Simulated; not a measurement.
CH2BCl2F: several calculations on one system

**1. Relaxation**

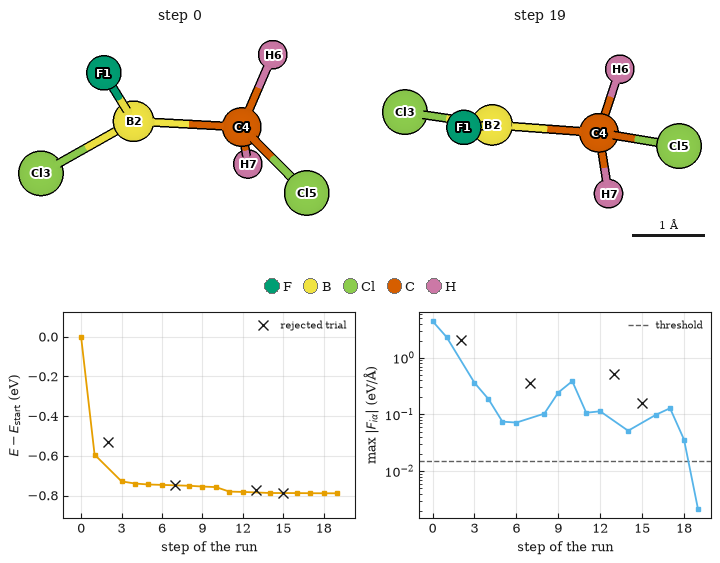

First and last geometry of a relaxation of CH$_{2}$BCl$_{2}$F, with the history of the run. The picture is a ball-and-stick view, seen from a free direction.

The run was meant to prepare an end point of a later path (torsion) calculation, from a guessed geometry; whether the relaxed structure still is that end point isn't judged here.

The calculation used RKS PBE0-D4/cc-pVDZ.

Input
```yaml
crystal:
  periodic: [false, false, false]
  atoms:
    - { symbol: F, position_ang: [1.7474, -0.7833, 0.8148] }
    - { symbol: B, position_ang: [0.3582, -0.7486, 0.2546] }
    - { symbol: Cl, position_ang: [-0.5435, -2.3481, -0.0175] }
    - { symbol: C, position_ang: [-0.2871, 0.6351, -0.0955] }
    - { symbol: Cl, position_ang: [0.5685, 1.4817, -1.3566] }
    - { symbol: H, position_ang: [-0.4236, 1.2661, 0.8206] }
    - { symbol: H, position_ang: [-1.3587, 0.4291, -0.4661] }
basis:
  gaussian: { orbitals: cc-pVDZ }
hamiltonian:
  xc: pbe0
  dispersion: d4
relax:
  f_tol: 0.015
  max_steps: 40
```

Command:
```bash
dft run input.yaml --threads 1 --pin off --max-ram 2048MiB --backend cpu --events-out ev --progress --plain --runs-dir out
```

Did the run converge, and what did it change?

Answer. It converged. Cl3 moves most after the best rigid fit: 0.87 Å. Largest moves by element: Cl 0.87 Å, F 0.77 Å, H 0.52 Å, C 0.10 Å, B 0.07 Å. Among the contacts that change: F1–B2 1.498 → 1.320 Å, B2–Cl3 1.856 → 1.760 Å, C4–H7 1.152 → 1.102 Å, C4–Cl5 1.743 → 1.785 Å. Among the angles between lasting bonds that change: F1–B2–C4 119.1° → 123.2°, Cl5–C4–H6 112.2° → 108.3°, Cl3–B2–C4 121.9° → 118.9°. Among other motions, groups turn about B2–C4 by about 60°. The energy falls by 0.789 eV in 15 accepted moves (19 points after the start). The largest force component goes from 4.4 to 0.0021 eV/Å. The line search rejected the trial steps at points 2, 7, 13, 15 of the run, counted from 0.

**2. Relaxation**

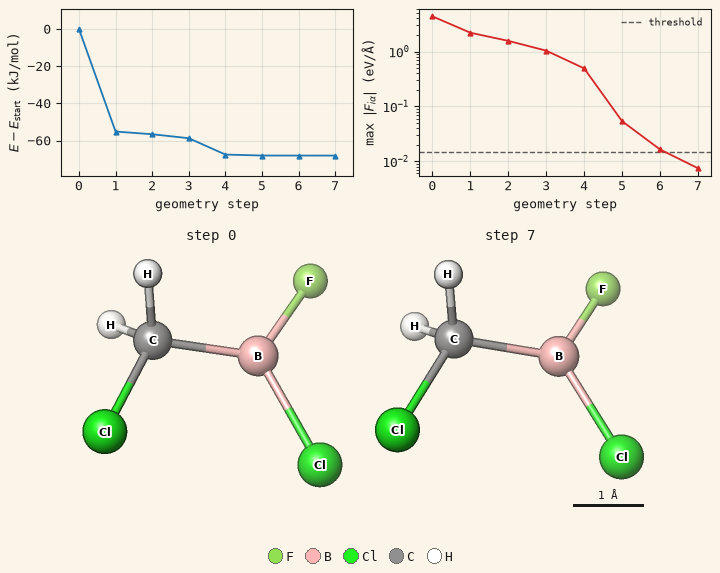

First and last geometry of a relaxation of CH2BCl2F, with the history of the run. Style: ball-and-stick. Shown at a tilt.

The run was meant to prepare an end point of a later path (torsion) calculation, from a guessed geometry; whether the relaxed structure still is that end point isn't judged here.

All numbers below come from an electronic-structure code, RKS PBE0-D4/cc-pVDZ.

Input file:
```yaml
crystal:
  periodic: [false, false, false]
  atoms:
    - { symbol: F, position_ang: [1.7474, -0.7833, 0.8148] }
    - { symbol: B, position_ang: [0.3582, -0.7486, 0.2546] }
    - { symbol: Cl, position_ang: [-0.5435, -2.3481, -0.0175] }
    - { symbol: C, position_ang: [-0.2871, 0.6351, -0.0955] }
    - { symbol: Cl, position_ang: [-1.93429, 0.49364, -0.64859] }
    - { symbol: H, position_ang: [0.35145, 1.21465, -0.81133] }
    - { symbol: H, position_ang: [-0.28622, 1.26689, 0.86832] }
basis:
  gaussian: { orbitals: cc-pVDZ }
hamiltonian:
  xc: pbe0
  dispersion: d4
relax:
  f_tol: 0.015
  max_steps: 40
```

Run as
```bash
dft run input.yaml --threads 1 --pin off --max-ram 2048MiB --backend cpu --events-out ev --progress --plain --runs-dir out
```

Question: Read the history and describe the run.

Answer: It converged. The energy falls by 68.1 kJ/mol in 7 geometry steps. Largest force component: 4.4 eV/Å at the start, 0.0075 eV/Å at the end. The atom that moves furthest after the best rigid fit is F1 (0.16 Å). Largest moves by element: F 0.16 Å, Cl 0.14 Å, H 0.07 Å, C 0.04 Å, B 0.03 Å. Near-neighbour distances that change, for instance: F1–B2 1.498 → 1.331 Å, B2–Cl3 1.856 → 1.746 Å, C4–H7 1.152 → 1.102 Å, C4–Cl5 1.743 → 1.780 Å. Among the angles between lasting bonds that change: Cl5–C4–H6 112.2° → 108.2°, Cl3–B2–C4 121.9° → 125.1°, B2–C4–Cl5 112.9° → 115.9°.

| step | E − E(0), kJ/mol | largest force component, eV/Å |
| --- | --- | --- |
| 0 | 0.00 | 4.3781 |
| 1 | -55.16 | 2.2024 |
| 2 | -56.60 | 1.5650 |
| 3 | -58.74 | 1.0380 |
| 4 | -67.53 | 0.4929 |
| 5 | -68.05 | 0.0538 |
| 6 | -68.07 | 0.0164 |
| 7 | -68.08 | 0.0075 |

**3. Path**

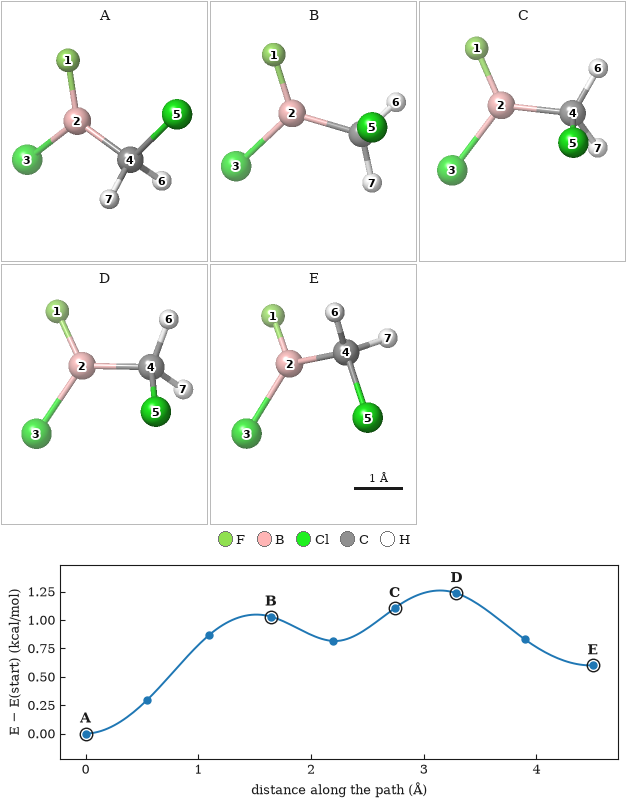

A nudged-elastic-band calculation for CH₂BCl₂F. Images are numbered from 0 (start) to 8 (end). Frames A to E are images 0, 3, 5, 6, 8. The picture is a ball-and-stick view, seen from a free direction.

Computed with an electronic-structure code, RKS PBE0-D4/cc-pVDZ. Set-up: 7 movable images; climbing image; force threshold 0.03 eV/Å; iteration limit 49; starting path through a guess of the saddle point.

What happens along the path, and what is the barrier?

The path has more than one stage, and so few images may leave a stage unresolved. No bond forms or breaks between the ends. Bond angles that change up to the highest image, for instance: Cl3–B2–C4 118.9° → 122.9°, F1–B2–C4 123.2° → 119.5°. The energy climbs by 1.24 kcal/mol to image 6 and then falls by 0.64 kcal/mol, so the end point sits at +0.60 kcal/mol. The profile has 2 maxima (images 3, 6) with a dip at image 4 (+0.82 kcal/mol), so the process runs in steps. The band converged in 10 iterations. The largest component of the band force went from 73 to 0.018 eV/Å. The climbing image converged on the top of the path. Its vibrational analysis gives one imaginary mode (47i cm⁻¹), as a transition state must have. So low a barrier is close to what the force threshold can resolve.

Wall time of the runs: PBE0-D4/cc-pVDZ relaxation (2 runs, 7 atoms), 28 to 67 s each; PBE0-D4/cc-pVDZ vibrational analysis, 81 s; PBE0-D4/cc-pVDZ path search (7 atoms), 3.6 min. They ran on one thread of AMD EPYC 7R13 (Zen 3). The times give a sense of scale, and aren't a controlled comparison. The hosts were shared with other jobs. The program was a development build.
